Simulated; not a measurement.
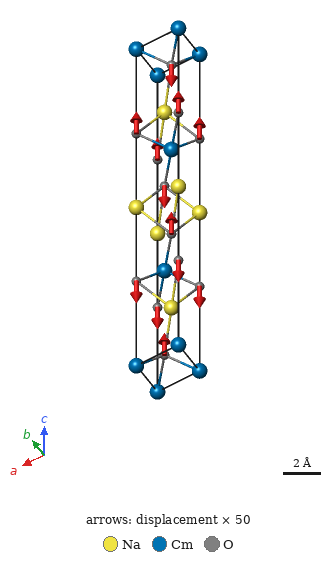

This is a relaxation of a crystal of NaCmO2 (built on the NaFeO2 type) (coarse preliminary run). The starting structure is drawn; red arrows show the displacements (the part carried along by the change of the cell is left out), magnified 50 times.

A ball-and-stick model of the conventional cell (3 times the calculation's cell), seen from a free direction. Lengths and directions refer to the drawn axes.

The calculation used DFT PBE+U, scalar-relativistic, plane waves, PAW. Set-up: plane-wave cutoff 420 eV; k-point mesh 6 × 6 × 6; occupations gaussian; smearing width 0.05 eV; U Cm 4.0 eV; collinear spin; cell relaxed at fixed volume; force threshold 0.04 eV/Å; at most 40 steps.

Which element moves most?

Answer. Oxygen: up to 0.027 Å, against 0.000 Å for sodium.

What happened in the run?

Answer. The largest moves relative to the cell, 0.027 Å, are those of O atoms. Na and Cm stay in place. The drawn cell changes at constant volume: a = b 3.530 → 3.640 Å (+3.1 %), c 19.220 → 18.073 Å (−6.0 %). Near-neighbour distances that change, for instance: Na–O 2.802 → 2.755 Å, Cm–O 2.407 → 2.436 Å. Among the angles between lasting bonds that change: O–Na–O 78.1° → 82.7°, O–Na–O 101.9° → 97.3°, Na–O–Na 78.1° → 82.7°. The space group stays R-3m (No. 166). Over 2 accepted moves (3 points after the start) the energy falls by 37.2 meV per atom. The largest force component goes from 0.13 to 0.016 eV/Å. The pressure goes from −2.67 to −5.52 GPa. At 1 point the geometry stayed and the basis and grid were re-selected for the new cell (energy shift of 1.3 meV per atom at most each time). The run may lie on a higher electronic state than the lowest, so the end point isn't shown to be the ground-state structure.

Time and hardware: the PBE+U fixed-volume relaxation behind this (4 atoms in its input) took 79 s (wall time) on 2 threads (processor not recorded). The program was a development build.
